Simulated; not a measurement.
## Antimonene bilayer (AA') in a perpendicular field

Aim: how the antimonene bilayer (AA') screens a field along its normal, and what the field does to its bands. A positive field points along +c.

Calculated with an electronic-structure code; plane-wave DFT, PBEsol-D3(BJ), built-in PAW (set soft_1); PAW set soft_1, in the first sound run; inputs show where later runs differ.

## 1. The structure

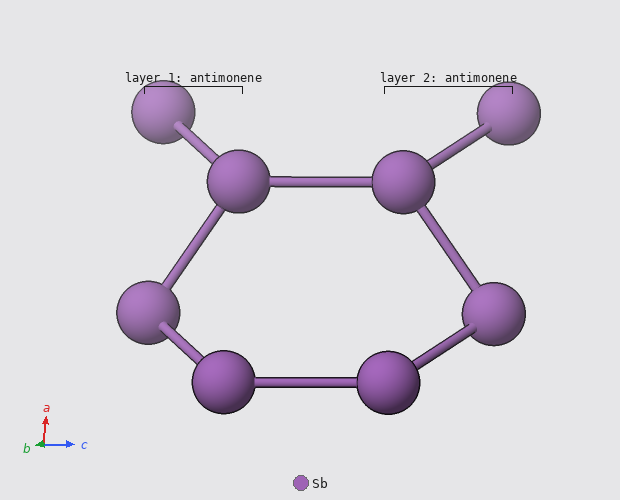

The cell as given, from the side, with the c axis across the page (antimony purple). 2×1×1 cells are drawn.

The cell holds 4 atoms: 4 Sb. Its edges and angles: a = 4.120 Å, b = 4.120 Å, c = 43.600 Å, α = 90.0°, β = 90.0°, γ = 120.0°. Regions: layer 1: antimonene, 2 atoms (2 Sb); layer 2: antimonene, 2 atoms (2 Sb). Vacuum lies along c.

## 2. Relaxing the slab

The starting cell is a guess, so the in-plane lattice and the atoms are relaxed first, with the slab cut off from its images along the normal.

The input, input.yaml:

```yaml
crystal:
  lattice:
    - [4.12, 0.0, 0.0]
    - [-2.06, 3.5680246636, 0.0]
    - [0.0, 0.0, 43.5999999986]
  atoms:
    - { symbol: Sb, position: [0.6666666667, 0.3333333333, 0.4277522936] }
    - { symbol: Sb, position: [0.3333333333, 0.6666666667, 0.4655963303] }
    - { symbol: Sb, position: [0.3333333333, 0.6666666667, 0.5344036697] }
    - { symbol: Sb, position: [0.6666666667, 0.3333333333, 0.5722477064] }
  periodic: [true, true, false]
kpoints:
  mp_grid: { grid: [12, 12, 1] }
hamiltonian:
  xc: pbesol
  dispersion: d3bj
  pseudopotentials: { kind: paw, paw: { folder: soft_1 }, xc_functional: pbe }
scf:
  occupations: { method: fermi_dirac, width: 0.05 }
  convergence: { dr2_threshold: 1.0e-09 }
relax:
  f_tol: 0.004
  max_steps: 90
  cell: {}
output:
  write_potential: true
  write_density: true
  volumetric_format: npy
```

Launch:

```sh
> dft run input.yaml --threads 4 --pin off --max-ram 6144MiB --backend cpu --events-out ev --progress --plain --runs-dir out
```

Numbers of over 12 decimals in the logs are rounded to 6 here.

The log of the run:

```text
Warning: relax.cell: scf.convergence.dr2_threshold = 1e-9 eV is looser than the 1.50551394521e-10 eV advised for a relaxation that steers and ends on the stress (1e-10 eV for each atom of the cell: 4, times the square of relax.cell.stress_2d_tol = 0.05 N/m over 16.3 Å (the atoms' height at the walk's start and 5 Å past either face), 3.067e-2 GPa, over a crystal's default 0.05). What an SCF threshold leaves in a stress goes as its square root, and in the free energy as the threshold itself, and one threshold admits the most on a small cell: [figures from the program's tests cut] Set scf.convergence.dr2_threshold to 1.50551394521e-10 eV or tighter. [rest of the remark cut]
Engine: dft, x86_64-unknown-linux-gnu
Pseudopotentials: kind: paw
Pseudopotential: Sb, paw, valence charge 15, recommended cutoff 420 eV (normal), soft_1/Sb.paw
Functional definition: PBEsol
  exchange = pbesol_x
  correlation = pbesol_c
Crystal: 4 atoms, lattice volume = 640.931 Å³
Basis set: ecut = 420 eV, 12397 PW (Γ), exchange–correlation on 60×60×600 points (8 copies of the dense FFT grid, shifted against one another)
Bands: 36, of which v1, the nominal top of the filled ones, is band 30 counted from 1 (29 counted from 0)
Symmetry: 12 space group operations
Space group: P-6m2 (ITA 187), of the structure as read, at distance tolerance 8.6e-5 Å
k-points: 19 of 144 (time reversal used)
Non-local potential: Sb, projectors of the file, l = 0: 2, l = 1: 2, l = 2: 2, l = 3: 1
PAW form: soft (Blöchl's): semilocal exchange-correlation on the pseudo side does not see the compensation charge
PAW frozen core: Sb, regenerated for the run's functional, and the local potential with it (the file was generated under x = pbe(κ = 0.804, μ = 0.219515), c = pbe(β = 0.066725))
PAW one-centre angular grid: Sb, 590 points (default); XC on 64 Gauss nodes
Initial density: superposition of atomic densities (neutral atoms: chi_scale 0, normalization atom)
Initial wavefunctions: pseudopotential atomic-orbital guess
Functional: x = pbesol(κ = 0.804, μ = 0.123457), c = pbesol(β = 0.046)
iter 1 solved again at ethr=7.09e-4 eV; its pass at ethr=3.10e-3 eV (dr2=4.25e-1 eV) is discarded
SCF iter   1: F=—  HF=-25632.703223 eV  |F-HF|=—  |Δ(HF+E_count)|=         —  Δρ=7.52e-3  dr2=4.30e-1  ethr=7.09e-4  ⟨swp⟩=2.0  Hψ=5448  notcnv=0
preconditioner: auto → LDOS  [metal: Δε(μ)=0.016 eV  Ē_g=7.439 eV  σ=0.050 eV  W_gap=0.08  n_scr=66 (ndim 8)  ℏωp=6.6 eV  f_vac=0.753  D(μ)=3.46/eV (n_scr^D=12)  β→1.0]
SCF iter   2: F=—  HF=-25632.603635 eV  |F-HF|=—  |Δ(HF+E_count)|=   9.96e-2  Δρ=1.85e-3  dr2=3.18e-2  ethr=7.09e-4  ⟨swp⟩=3.7  Hψ=1381  notcnv=0
SCF iter   3: F=—  HF=-25632.603525 eV  |F-HF|=—  |Δ(HF+E_count)|=   1.11e-4  Δρ=8.89e-4  dr2=6.55e-3  ethr=5.30e-5  ⟨swp⟩=3.0  Hψ=1587  notcnv=0
SCF iter   4: F=—  HF=-25632.601573 eV  |F-HF|=—  |Δ(HF+E_count)|=   1.95e-3  Δρ=3.38e-4  dr2=1.54e-3  ethr=1.09e-5  ⟨swp⟩=2.7  Hψ=1401  notcnv=0
SCF iter   5: F=—  HF=-25632.601279 eV  |F-HF|=—  |Δ(HF+E_count)|=   2.94e-4  Δρ=1.01e-4  dr2=1.48e-4  ethr=2.57e-6  ⟨swp⟩=3.0  Hψ=1441  notcnv=0
SCF iter   6: F=—  HF=-25632.601261 eV  |F-HF|=—  |Δ(HF+E_count)|=   1.79e-5  Δρ=4.41e-5  dr2=1.83e-5  ethr=2.47e-7  ⟨swp⟩=3.0  Hψ=1431  notcnv=0
SCF iter   7: F=—  HF=-25632.601254 eV  |F-HF|=—  |Δ(HF+E_count)|=   7.62e-6  Δρ=7.40e-6  dr2=1.18e-6  ethr=3.05e-8  ⟨swp⟩=2.9  Hψ=1387  notcnv=0
SCF iter   8: F=—  HF=-25632.601233 eV  |F-HF|=—  |Δ(HF+E_count)|=   2.02e-5  Δρ=3.41e-6  dr2=1.33e-7  ethr=1.96e-9  ⟨swp⟩=3.9  Hψ=1513  notcnv=0
SCF iter   9: F=—  HF=-25632.601234 eV  |F-HF|=—  |Δ(HF+E_count)|=   1.08e-7  Δρ=1.13e-6  dr2=2.42e-8  ethr=2.21e-10  ⟨swp⟩=2.3  Hψ=1255  notcnv=0
SCF iter  10: F=—  HF=-25632.601234 eV  |F-HF|=—  |Δ(HF+E_count)|=   3.75e-8  Δρ=3.79e-7  dr2=1.91e-9  ethr=4.04e-11  ⟨swp⟩=3.7  Hψ=1511  notcnv=0
SCF iter  11: F=-25632.601234 eV  HF=-25632.601234 eV  |F-HF|=1.34e-9  |Δ(HF+E_count)|=   8.97e-9  Δρ=7.50e-8  dr2=1.20e-10  ethr=1.67e-12  ⟨swp⟩=10.9  Hψ=4870  notcnv=0
SCF 1 converged in 11 iterations: F = -25632.601234 eV  dr2 = 1.20e-10
  greatest PAW one-centre occupation: 0.996 electrons in one spin orbital (limit 2), on the Sb atom at site 1 (counted from 0), in its partial waves of l = 2
relax step   1: F+E_penalty+E_count = -25632.60123358 eV  Δ(F+E_penalty+E_count) = +0.000e0 eV  max|allowed force component| = 1.142e0 eV/Å  Δτ_max = 0.0000 Å  P = -1.740 N/m  Ω = 640.931 Å³  fix = [c, alpha, beta]  reactions: c -0.000 N/m  (11 SCF iters, accepted)
Crystal: 4 atoms, lattice volume = 635.075 Å³
Basis set: ecut = 420 eV, 12313 PW (Γ), exchange–correlation on 60×60×600 points (8 copies of the dense FFT grid, shifted against one another)
Initial density: handed on by an earlier stage of this run
Initial wavefunctions: those handed on with the density
iter 1 solved again at ethr=1.71e-4 eV; its pass at ethr=3.10e-3 eV (dr2=1.02e-1 eV) is discarded
SCF iter   1: F=—  HF=-25632.851851 eV  |F-HF|=—  |Δ(HF+E_count)|=         —  Δρ=3.60e-3  dr2=1.03e-1  ethr=1.71e-4  ⟨swp⟩=2.0  Hψ=4902  notcnv=0
preconditioner: auto → LDOS  [insulator: Δε(μ)=0.224 eV  Ē_g=7.512 eV  σ=0.050 eV  W_gap=0.80  n_scr=66 (ndim 8)  ℏωp=6.6 eV  f_vac=0.753  D(μ)=0.45/eV (n_scr^D=4)  ε∞_Penn≈1.8  β→1.0]
SCF iter   2: F=—  HF=-25632.860724 eV  |F-HF|=—  |Δ(HF+E_count)|=   8.87e-3  Δρ=2.11e-3  dr2=1.78e-1  ethr=1.71e-4  ⟨swp⟩=3.9  Hψ=1600  notcnv=0
SCF iter   3: F=—  HF=-25632.833129 eV  |F-HF|=—  |Δ(HF+E_count)|=   2.76e-2  Δρ=6.34e-4  dr2=9.93e-3  ethr=1.71e-4  ⟨swp⟩=4.9  Hψ=1725  notcnv=0
SCF iter   4: F=—  HF=-25632.832132 eV  |F-HF|=—  |Δ(HF+E_count)|=   9.97e-4  Δρ=1.81e-4  dr2=4.87e-4  ethr=1.65e-5  ⟨swp⟩=2.7  Hψ=1021  notcnv=0  defer=2
SCF iter   5: F=—  HF=-25632.832029 eV  |F-HF|=—  |Δ(HF+E_count)|=   1.03e-4  Δρ=4.07e-5  dr2=1.20e-5  ethr=8.12e-7  ⟨swp⟩=3.1  Hψ=1380  notcnv=0  defer=2
SCF iter   6: F=—  HF=-25632.832030 eV  |F-HF|=—  |Δ(HF+E_count)|=   9.90e-7  Δρ=9.76e-6  dr2=8.18e-7  ethr=2.00e-8  ⟨swp⟩=3.1  Hψ=1412  notcnv=0  defer=2
SCF iter   7: F=—  HF=-25632.832009 eV  |F-HF|=—  |Δ(HF+E_count)|=   2.14e-5  Δρ=1.98e-6  dr2=4.85e-8  ethr=1.36e-9  ⟨swp⟩=3.1  Hψ=1215  notcnv=0  defer=2
SCF iter   8: F=—  HF=-25632.832009 eV  |F-HF|=—  |Δ(HF+E_count)|=   7.72e-8  Δρ=5.32e-7  dr2=2.37e-9  ethr=8.09e-11  ⟨swp⟩=3.5  Hψ=1456  notcnv=0  defer=2
SCF iter   9: F=-25632.832009 eV  HF=-25632.832009 eV  |F-HF|=4.13e-9  |Δ(HF+E_count)|=   4.57e-9  Δρ=1.30e-7  dr2=9.16e-11  ethr=1.67e-12  ⟨swp⟩=12.1  Hψ=5039  notcnv=0
SCF 2 converged in 9 iterations: F = -25632.832009 eV  dr2 = 9.16e-11
[...]
SCF iter   9: F=—  HF=-25632.969947 eV  |F-HF|=—  |Δ(HF+E_count)|=   3.50e-9  Δρ=6.99e-7  dr2=4.53e-9  ethr=1.90e-10  ⟨swp⟩=3.5  Hψ=1427  notcnv=0
SCF iter  10: F=—  HF=-25632.969947 eV  |F-HF|=—  |Δ(HF+E_count)|=  6.51e-10  Δρ=3.67e-7  dr2=1.39e-9  ethr=1.67e-12  ⟨swp⟩=11.9  Hψ=5054  notcnv=0
SCF iter  11: F=-25632.969947 eV  HF=-25632.969947 eV  |F-HF|=1.16e-10  |Δ(HF+E_count)|=  5.09e-11  Δρ=6.78e-8  dr2=8.28e-11  ethr=1.67e-12  ⟨swp⟩=9.6  Hψ=3954  notcnv=0
SCF 3 converged in 11 iterations: F = -25632.969947 eV  dr2 = 8.28e-11
relax step   3: F+E_penalty+E_count = -25632.96994680 eV  Δ(F+E_penalty+E_count) = -1.379e-1 eV  max|allowed force component| = 1.370e-1 eV/Å  Δτ_max = 0.1950 Å  P = -0.953 N/m  Ω = 620.077 Å³  energy of the carried Pulay correction = +4.225e-4 eV  fix = [c, alpha, beta]  reactions: c -0.000 N/m  (11 SCF iters, accepted)
[...]
relax step   4: F+E_penalty+E_count = -25632.99805213 eV  Δ(F+E_penalty+E_count) = -2.811e-2 eV  max|allowed force component| = 9.041e-2 eV/Å  Δτ_max = 0.1066 Å  P = -0.187 N/m  Ω = 604.678 Å³  energy of the carried Pulay correction = +7.435e-4 eV  fix = [c, alpha, beta]  reactions: c -0.000 N/m  (9 SCF iters, accepted)
[...]
relax step   5: F+E_penalty+E_count = -25632.99976186 eV  Δ(F+E_penalty+E_count) = -1.710e-3 eV  max|allowed force component| = 9.297e-3 eV/Å  Δτ_max = 0.0242 Å  P = +0.079 N/m  Ω = 602.072 Å³  energy of the carried Pulay correction = +7.987e-4 eV  fix = [c, alpha, beta]  reactions: c +0.000 N/m  (8 SCF iters, accepted)
[...]
relax step   6: F+E_penalty+E_count = -25632.99998030 eV  Δ(F+E_penalty+E_count) = -2.184e-4 eV  max|allowed force component| = 4.141e-3 eV/Å  Δτ_max = 0.0106 Å  P = +0.021 N/m  Ω = 602.808 Å³  energy of the carried Pulay correction = +7.831e-4 eV  fix = [c, alpha, beta]  reactions: c +0.000 N/m  (8 SCF iters, accepted)
[...]
relax step   7: F+E_penalty+E_count = -25632.99999160 eV  Δ(F+E_penalty+E_count) = -1.130e-5 eV  max|allowed force component| = 3.487e-4 eV/Å  Δτ_max = 0.0029 Å  P = -0.000 N/m  Ω = 602.997 Å³  energy of the carried Pulay correction = +7.791e-4 eV  fix = [c, alpha, beta]  reactions: c -0.000 N/m  (7 SCF iters, accepted)
Basis set: ecut = 420 eV, 11845 PW (Γ), exchange–correlation on 54×54×600 points (8 copies of the dense FFT grid, shifted against one another)
Initial wavefunctions: pseudopotential atomic-orbital guess (no wavefunctions were taken with the density)
iter 1 solved again at ethr=4.22e-7 eV; its pass at ethr=3.10e-3 eV (dr2=2.53e-4 eV) is discarded
SCF iter   1: F=—  HF=-25632.999224 eV  |F-HF|=—  |Δ(HF+E_count)|=         —  Δρ=3.03e-5  dr2=2.13e-6  ethr=4.22e-7  ⟨swp⟩=5.7  Hψ=7029  notcnv=0
SCF iter   2: F=—  HF=-25632.999200 eV  |F-HF|=—  |Δ(HF+E_count)|=   2.43e-5  Δρ=1.20e-5  dr2=2.01e-7  ethr=3.54e-9  ⟨swp⟩=3.6  Hψ=1743  notcnv=0
SCF iter   3: F=—  HF=-25632.999200 eV  |F-HF|=—  |Δ(HF+E_count)|=   9.06e-8  Δρ=3.80e-6  dr2=2.75e-8  ethr=3.35e-10  ⟨swp⟩=3.3  Hψ=1499  notcnv=0
SCF iter   4: F=—  HF=-25632.999200 eV  |F-HF|=—  |Δ(HF+E_count)|=   1.15e-8  Δρ=6.69e-7  dr2=1.27e-9  ethr=4.58e-11  ⟨swp⟩=3.1  Hψ=1433  notcnv=0
SCF iter   5: F=—  HF=-25632.999200 eV  |F-HF|=—  |Δ(HF+E_count)|=   1.33e-9  Δρ=2.90e-7  dr2=6.00e-9  ethr=1.67e-12  ⟨swp⟩=16.2  Hψ=5389  notcnv=0
SCF iter   6: F=-25632.999200 eV  HF=-25632.999200 eV  |F-HF|=9.46e-11  |Δ(HF+E_count)|=  7.49e-10  Δρ=7.05e-8  dr2=3.56e-11  ethr=1.67e-12  ⟨swp⟩=8.0  Hψ=3863  notcnv=0
SCF 8 converged in 6 iterations: F = -25632.999200 eV  dr2 = 3.56e-11
relax step   8: F+E_penalty+E_count = -25632.99920007 eV  Δ(F+E_penalty+E_count) = +7.915e-4 eV  max|allowed force component| = 6.872e-4 eV/Å  Δτ_max = 0.0000 Å  P = -0.001 N/m  Ω = 602.997 Å³  fix = [c, alpha, beta]  reactions: c -0.000 N/m  stress off target by 1.07e-3 N/m on what of the cell is left free  SCF on the basis re-selected at this cell (its energy is not comparable with the rows above)  (6 SCF iters)
basis re-selected at this cell: Δ(F+E_penalty+E_count) = +7.915e-4 eV, ΔP = -0.001 N/m vs the last step (what re-selecting the basis moved, of the pressure what is left beyond the Pulay correction that the steps carried, after the strain that the cell walked since its last selection, with what the two solves' SCF thresholds leave and, on support functions, any second-order correction that the steps lacked; it is no measure of the basis error at this ecutwfc). The dense FFT grid was sized anew with the basis: this SCF ran on 27×27×300 points, the steps before it on 30×30×300, so part of this shift can come from that change (see relax.cell in the input reference). [rest of the remark cut]
WARN: The output density's exchange-correlation potential varies sharply where the density is thin. Do not read a vacuum level from v_tot or v_xc, or from such a field of the output density. On a cell that repeats whose density bears no net charge and no dipole along the vacuum's axis use v_es (v_loc + v_h of the components); under efield.dipole_correction with no amplitude use v_es + v_field, which holds any externa [...]
SCF converged after 6 iterations
Free energy (F): -25632.999200 eV
Harris-Foulkes:  -25632.999200 eV  (|F-HF|=9.46e-11)
Internal energy: -25632.999133 eV  (E = F + TS)
E sigma→0 (E₀):  -25632.999166 eV
Entropy (-TS):   -0.000067 eV (-0.017 meV/atom)
Fermi energy:    -4.307602 eV
--- Per-component energies (eV) ---
  E_band       = -1518.597120
  E_kinetic    = 652.834024
  E_local      = -185344.357622  (includes V_loc(G=0)·N_el)
  E_nonlocal   = 1565.921608
  E_hartree    = 91699.048721
  E_xc         = -391.868439
  E_vxc        = -361.685089  (∫ρ·V_xc dr)
  E_paw        = -17870.925982  (= ΣΔE_a)
  E_vpaw       = -1429.407228  (= ΣTr[D̂ρ^β])
  E_aug_tail   = 0.000523  (compensation charges beyond the density's cutoff)
  E_ewald      = 84056.114042
  E_disp       = -1.093428  (pairwise vdW)
  E_core_change = 1.327420  (= ΣΔE_core)
  E_smearing   = -0.000067  (= −TS)
  E_closure    = 0.000000  (closes the sum)
  Σ components = -25632.999200   (vs F -25632.999200, Δ=0.00e0)
--- Forces (eV/Å), atoms counted from 1 ---
  atom   1  Sb     0.00000000     0.00000000    -0.00068724
  atom   2  Sb    -0.00000000    -0.00000000     0.00002987
  atom   3  Sb    -0.00000000    -0.00000000    -0.00002987
  atom   4  Sb     0.00000000     0.00000000     0.00068724
  max |Σ_I F_I| component: 1.85e-17 eV/Å
--- 2D stress c σ (N/m, compression-positive) ---
       -0.001067       0.000000       0.000000
        0.000000      -0.001067       0.000000
        0.000000       0.000000       0.000000
  P = ½ c Tr σ = -0.0011 N/m
--- Band table (eV; the first three rows and the last of 19) ---
  k-point 0: bands = [... 26 lower, -4.6870, -4.6870, -4.6147, -4.6147, -3.0305, -2.5451, -1.9235, -1.9235, ... 2 higher]
  k-point 1: bands = [... 26 lower, -5.4347, -4.9062, -4.8822, -4.8101, -2.5711, -2.2494, -2.0055, -1.7543, ... 2 higher]
  k-point 2: bands = [... 26 lower, -6.1052, -5.3080, -5.2364, -4.8780, -3.1022, -2.7838, -1.4570, -1.3958, ... 2 higher]
  k-point 18: bands = [... 26 lower, -7.3281, -6.9027, -6.7162, -6.3620, -3.8873, -3.3216, -1.7931, -1.7416, ... 2 higher]
  the weakly bound empty levels are not read free of the cell's end (no_gap_told)
--- Relaxed structure (7 steps of the walk, 7 accepted, 1 SCFs on fresh bases) ---
  F+E_penalty+E_count = -25632.99920007 eV   max|allowed force component| = 6.872e-4 eV/Å   (the final SCF, on the basis selected at the relaxed cell)
  cell:  # Å, volume = 602.9965 Å³
    - [3.996215, 0, 0.0]
    - [-1.998107, 3.460824, 0.0]
    - [0.0, 0.0, 43.5999999986]
  atoms:
    - { symbol: Sb, position: [0.666667, 0.333333, 0.417978] }
    - { symbol: Sb, position: [0.333333, 0.666667, 0.455852] }
    - { symbol: Sb, position: [0.333333, 0.666667, 0.544148] }
    - { symbol: Sb, position: [0.666667, 0.333333, 0.582022] }
```

Run time: 44 s. Hardware: 4 threads of Intel Xeon 6975P-C (Granite Rapids), shared host; peak memory 1.3 GiB.

The steps of the relaxation:

| step | energy less that of the first step (eV) | largest force component (eV/Å) | volume (Å³) |
| --- | --- | --- | --- |
| 1 | 0.0000 | 1.1423 | 640.93 |
| 2 | -0.2308 | 0.6918 | 635.07 |
| 3 | -0.3687 | 0.1370 | 620.08 |
| 4 | -0.3968 | 0.0904 | 604.68 |
| 5 | -0.3985 | 0.0093 | 602.07 |
| 6 | -0.3987 | 0.0041 | 602.81 |
| 7 | -0.3988 | 0.0003 | 603.00 |
| 8* | -0.3980 | 0.0007 | 603.00 |

Relaxation steps marked * repeat the geometry before them on a plane-wave basis chosen anew for their cell, so energy and pressure can jump there.

The run keeps the 12 symmetry operations that it works with, so distortions that break them were not tested.

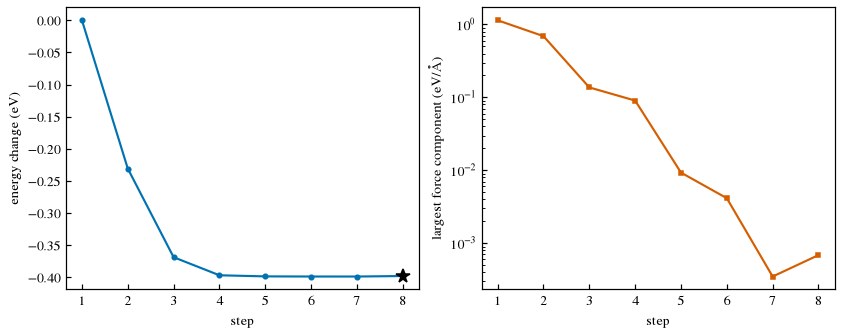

Energy and largest force along the relaxation. Stars mark steps on a basis chosen anew.

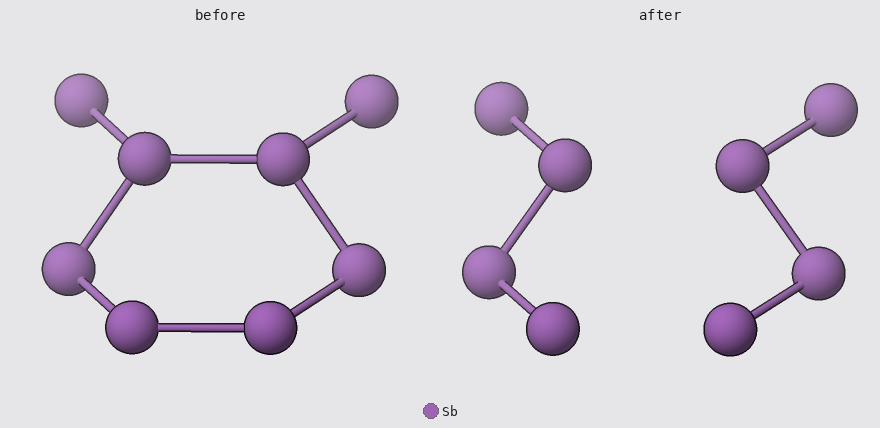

Before and after, at one scale.

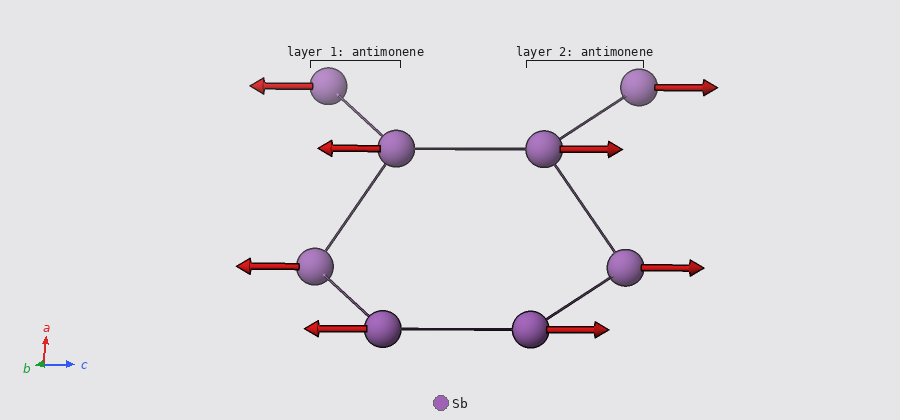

Displacements in the relaxation, exaggerated, measured against the changing cell; the longest in the cell stands for 0.43 Å. 2×1×1 cells are drawn.

| cell as run | before | after | change |
| --- | --- | --- | --- |
| a (Å) | 4.120 | 3.996 | -3.0 % |
| b (Å) | 4.120 | 3.996 | -3.0 % |

The atoms that moved most (Å, along periodic axes as changes of fractional coordinates times the final cell, across vacuum about the mean position):

| atom | dx | dy | dz | length |
| --- | --- | --- | --- | --- |
| Sb1 | 0.000 | 0.000 | -0.426 | 0.426 |
| Sb4 | 0.000 | 0.000 | 0.426 | 0.426 |
| Sb2 | 0.000 | 0.000 | -0.425 | 0.425 |
| Sb3 | 0.000 | 0.000 | 0.425 | 0.425 |

The relaxed structure:

```xyz
4
Lattice="3.9962 0.0000 0.0000 -1.9981 3.4608 0.0000 0.0000 0.0000 43.6000" Properties=species:S:1:pos:R:3
Sb    1.9981    1.1536   18.2238
Sb    0.0000    2.3072   19.8752
Sb    0.0000    2.3072   23.7248
Sb    1.9981    1.1536   25.3762
```

The lattice constant a goes from 4.120 to 3.996 Å.

(Part 1 of 4 ends here.)

[Logs are printed without paths, hosts, clocks, repeated set-up lines and the standing remarks that a program may print on its own settings, such as how far it seeks lower states.]

[Hosts, paths, dates, database ids (printed as entryN), source tags and the programs' standing remarks are cut or masked in the printed files.]

[Maps of the electrostatic potential energy from the program leave out the sawtooth potential of an applied field or a dipole correction, so their vacuum need not be flat; planar profiles and work functions include it.]
